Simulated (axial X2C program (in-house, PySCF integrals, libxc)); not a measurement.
# Relativistic diatomic calculation for MoB

System: MoB, single determinant with Ω = 5/2. The distance is the PBE0 minimum at charge 0.
Method: expectation values, HF and Kohn-Sham, two-component X2C with atomic mean-field Coulomb and Gaunt terms, Mo dyall-cv3z, B dyall-v3z (cores contracted) (axial X2C program (in-house, PySCF integrals, libxc)).

## Input
```
{"zs": [42, 5], "q": 0, "bas": ["dyall-cv3z", "dyall-v3z"], "r0": 2.23, "levels": ["PBE0", "HF", "PBE50", "B3LYP", "BHandHLYP"], "nst": 3}
```

The line is the task of a batch: nuclear charges, charge, bases, the levels to run, a first guess of the distance and further settings. This report covers the levels named above. The log is that of the reference distance.

Launched within a batch (the task file carries these settings):
```bash
python <driver script> task.json out
```

## Output
```
two-component X2C + atomic mean field  PBE0
basis functions 196  fitting functions 947  grid points 5079
iter        total energy     max residual
   1      -4069.704589561     4.89e+00
   2      -4071.170313371     1.90e-02
   3      -4071.164255721     2.65e-02
   4      -4071.179928853     9.38e-03
   5      -4071.181447971     4.00e-03
   6      -4071.181713274     1.78e-04
   7      -4071.181714998     2.95e-04
   8      -4071.181716436     4.52e-05
   9      -4071.181716673     1.26e-05
  10      -4071.181716708     7.99e-06
  11      -4071.181716716     6.27e-06
  12      -4071.181716718     1.96e-06
  13      -4071.181716719     9.18e-07
converged
one-electron -5712.75656417  Coulomb 1721.45401473  exact exchange -31.57771554  xc functional -96.77691467  nuclear repulsion 50.37498381  atomic mean-field constant -1.89952089
```

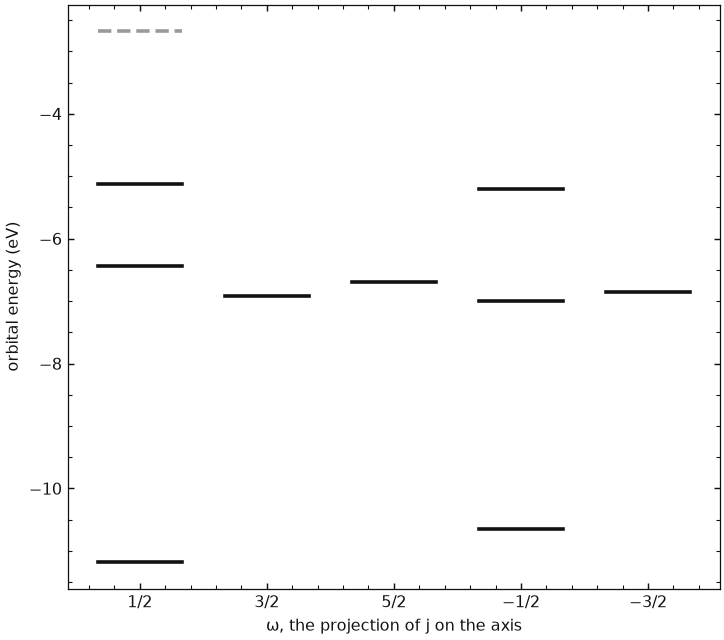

**Figure 1.** Orbital energies (PBE0) near the frontier at 2.21 Å, filled (solid) and empty (dashed). The highest filled spinor (1/2; 38 % Mo s, 35 % B p) lies at −5.12 eV, the lowest empty one (1/2; 53 % B p, 39 % Mo d) at −2.68 eV.

## What the run reported

- outcome: HF not converged
- hardware: 1 thread of Arm Neoverse N1, 16 GiB of memory available, shared host
- wall time: 11 s
- peak memory: 0.34 GiB

## What went wrong

The SCF did not converge for HF; the log shown is that of a level that did.
